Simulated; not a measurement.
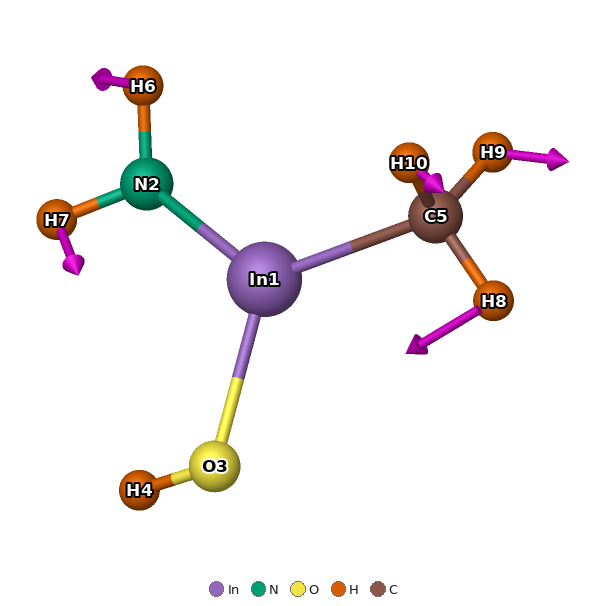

The arrows show one normal mode. Harmonic vibrations computed with RKS PBE0-D4/def2-TZVP, core potentials on In at a stationary point of the same level.

### Describe the motion.

Mostly angle bending.

### Estimate its harmonic wavenumber.

759 cm⁻¹; it is mode 13 of 24 counted from the lowest.

Run time: a run of the PBE0-D4/def2-TZVP vibrational analysis behind this (10 atoms in its input) needed 1.9 min of wall time on 4 threads of Arm Neoverse V1. The host was shared, so the time is rough. The program was a development build.
